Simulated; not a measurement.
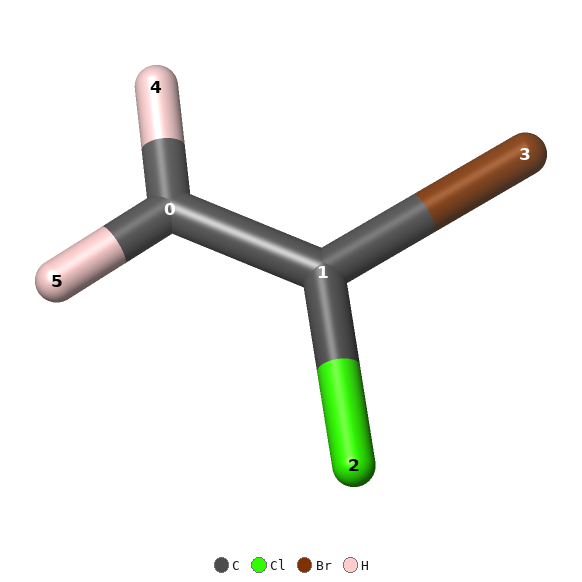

Starting geometry of the run. Atoms are numbered from 0, in the order of the input.

The calculation was set up as follows.

```yaml
crystal:
  periodic: [false, false, false]
  atoms:
    - {symbol: C, position_ang: [0.535618, 0.240496, 0.540047]}
    - {symbol: C, position_ang: [-0.350115, -0.135388, -0.365243]}
    - {symbol: Cl, position_ang: [-1.472213, 0.945265, -1.078088]}
    - {symbol: Br, position_ang: [-0.474761, -1.911561, -0.973037]}
    - {symbol: H, position_ang: [1.226186, -0.474675, 0.964779]}
    - {symbol: H, position_ang: [0.577386, 1.271862, 0.865342]}
basis:
  gaussian: {orbitals: "6-31G*"}
hamiltonian: {xc: {name: PBE}}
md: {timestep: 2 fs, n_steps: 50, ensemble: nvt_langevin, temperature: 500, initial_velocities: maxwell_boltzmann, friction: 0.01, seed: 918}
```

Command:

```sh
dft run in.yaml --threads 2 --pin off --events-out ev --progress --plain --max-ram 32768MiB --backend cpu
```

Output (its end):

```
mean field -84647.48851359 eV, -3110.7378267461 hartree, gradient 1.7e-5 eV, S^2 0.000000; 0 other end points of the search recorded, 0 dependent functions left out
the calculation of the forces begins
reference -84647.48853887 eV, -3110.7378276748 hartree; 33, 33 occupied and 55, 55 virtual orbitals, 995 factors
md step    49: t =    98.00 fs  T =   316.6 K  F+E_penalty+E_count = -84647.48851359 eV  E_kin = 0.245556 eV  (30 SCF iters)
these checks for a lower state are left out or cut short: starts, cluster_reference, orbital_swaps, neighbouring_geometries, increment
995 factors; their error is unknown
mean field -84647.51919251 eV, -3110.7389541755 hartree, gradient 1.6e-5 eV, S^2 0.000000; 0 other end points of the search recorded, 0 dependent functions left out
the calculation of the forces begins
reference -84647.51921780 eV, -3110.7389551048 hartree; 33, 33 occupied and 55, 55 virtual orbitals, 995 factors
995 factors; their error is unknown
mean field -84647.51919251 eV, -3110.7389541755 hartree, gradient 1.5e-5 eV, S^2 0.000000; 1 other end points of the search recorded, 0 dependent functions left out
the calculation of the forces begins
reference -84647.51921780 eV, -3110.7389551048 hartree; 33, 33 occupied and 55, 55 virtual orbitals, 995 factors
md step    50: t =   100.00 fs  T =   428.3 K  F+E_penalty+E_count = -84647.51919251 eV  E_kin = 0.332160 eV  (47 SCF iters)
Total energy: -84647.51921780 eV, -3110.7389551048 hartree
Atom 0 at     1.001888     0.184436     0.220447 Å, force    -2.207574     2.045853    -0.333430 eV/Å
Atom 1 at    -0.164451    -0.166898    -0.369167 Å, force     0.322923    -1.157502    -0.145974 eV/Å
Atom 2 at    -1.538992     0.767205    -0.882984 Å, force     0.471138     0.295718     0.549405 eV/Å
Atom 3 at    -0.462022    -2.065318    -0.779557 Å, force     0.245772     0.368783    -0.042263 eV/Å
Atom 4 at     1.827308    -0.471100     0.224498 Å, force     0.962380    -0.993927     0.401227 eV/Å
Atom 5 at     1.087950     1.221491     0.622469 Å, force     0.205361    -0.558925    -0.428965 eV/Å
Dipole moment:     0.229725     0.179426     0.121500 e Å
```

The calculation finished and met its thresholds.

The run behind this (6 atoms in its input) took 66 s (wall time) on 2 threads (processor not recorded). The program was a development build.
